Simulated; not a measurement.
Input of the run:

```
crystal:
  lattice:
    - [5.681906, 0.02706, 0.003159]
    - [0.027842, 6.721307, 0.098681]
    - [0.000638, 0.100203, 6.534271]
  atoms:
    - { symbol: Cu, position: [0.0113669444, 0.5490145364, 0.0328085765] }
    - { symbol: Cu, position: [0.9886666164, 0.0310260977, 0.5431306274] }
    - { symbol: Cu, position: [0.2283466507, 0.7024888307, 0.7200139193] }
    - { symbol: Cu, position: [0.7847574247, 0.7191158565, 0.7183813157] }
    - { symbol: Ga, position: [0.4670549102, 0.0170743869, 0.5431186831] }
    - { symbol: Ga, position: [0.7515780745, 0.2076351407, 0.2254067731] }
    - { symbol: Ga, position: [0.5044495564, 0.4722750998, 0.4677902711] }
    - { symbol: Ga, position: [0.7541794838, 0.2905725012, 0.7764973384] }
    - { symbol: W, position: [0.0259254236, 0.9856593561, 0.9633393392] }
    - { symbol: W, position: [0.2369068124, 0.2221865543, 0.2136068551] }
    - { symbol: W, position: [0.0067160918, 0.4534235017, 0.4631836487] }
    - { symbol: W, position: [0.2285416846, 0.2828408567, 0.7786077524] }
    - { symbol: Au, position: [0.5260605351, 0.9645172598, 0.9402764744] }
    - { symbol: Au, position: [0.518570508, 0.5289691409, 0.0159164194] }
    - { symbol: Au, position: [0.2349384172, 0.7860706755, 0.2951854162] }
    - { symbol: Au, position: [0.7449535557, 0.7884010094, 0.300714558] }
basis:
  ecutwfc: 420
kpoints:
  mp_grid: { grid: [6, 5, 5] }
hamiltonian:
  xc: pbe
scf:
  occupations: { method: gaussian, width: 0.1 }
  n_extra_bands: 8
output:
  forces: true
  stress: true
  eigenvalues: true
  populations: true
  dos:
    method: { smearing: { sigma: 0.1, scheme: gaussian } }
    projected: true
    de: 0.02
  write_density: true
  write_potential: true
  elf: true
  volumetric_format: npy
```

Command:
```bash
dft run input.yaml --threads 4 --pin off --max-ram 9216MiB --backend cpu --events-out ev --progress --plain --runs-dir out
```

What does the calculation give for the electronic structure?

It is a metal. The density of states at the Fermi level is about 7.7 per eV and cell (mean within 0.25 eV), or 0.48 per atom. By projected weight, the states within 0.3 eV of the Fermi level are W 5d (55 %) and Ga 4p (15 %). Over the range shown, the centre of the Cu 3d weight lies 2.8 eV below the Fermi level, and the shell is essentially full.

The structure was built from a prototype or by substitution, so it need not be a known phase. Spin-orbit coupling is left out, which matters for Au and W.

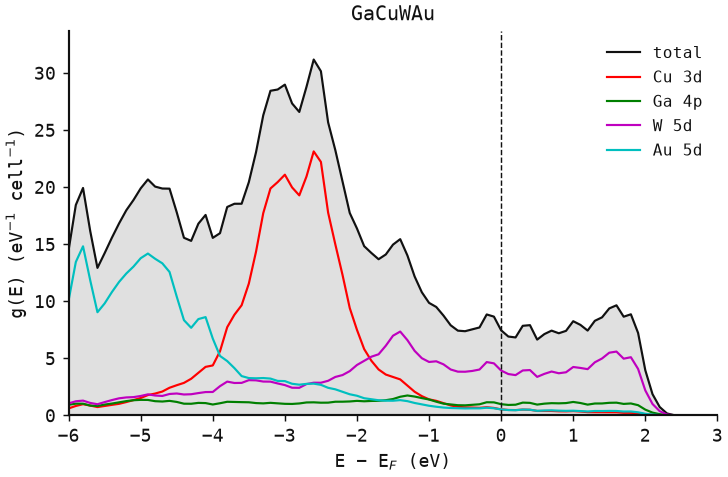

Density of states. Energies are counted from the Fermi level. The partial curves are projected on Löwdin-orthogonalised atomic shells.

Run time: the PBE single point behind this (16 atoms in its input) took 3.7 min on 4 threads of Arm Neoverse V1, with a peak memory of 2.3 GiB. The host was shared, and the program was a development build.
